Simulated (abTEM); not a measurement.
# AgB₂ along [210]: contrast against defocus

AgB₂ (space group P6/mmm, No. 191); a = 3.019 Å and c = 4.069 Å. Simulated picture (abTEM, multislice) for a parallel beam of 300 keV electrons through 21 Å of crystal, with a spherical aberration of 2.0 µm and a 35 mrad aperture. Underfocus counts as positive. On the right, the intensity at the marked columns in five pictures at separate settings of the focus.

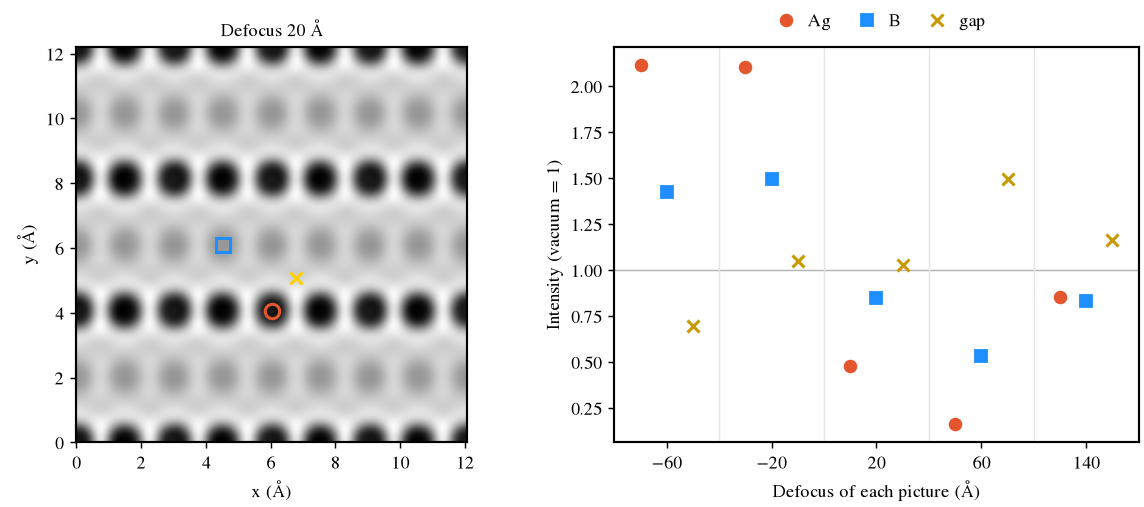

The Ag column is dark at a defocus of 60 Å (0.16 of the vacuum level) and bright at −60 Å (2.12). So a spot's brightness alone doesn't tell whether an atom sits there. In the picture shown, the darkest of these places is the Ag column (0.48) and the brightest the gap (1.03). The run says nothing on whether this crystal structure is the stable one.

Measured cost: 8.1 s on 1 thread of Intel Xeon at 2.80GHz (Skylake/Cascade Lake), shared host (abTEM, HRTEM image, AgB2).
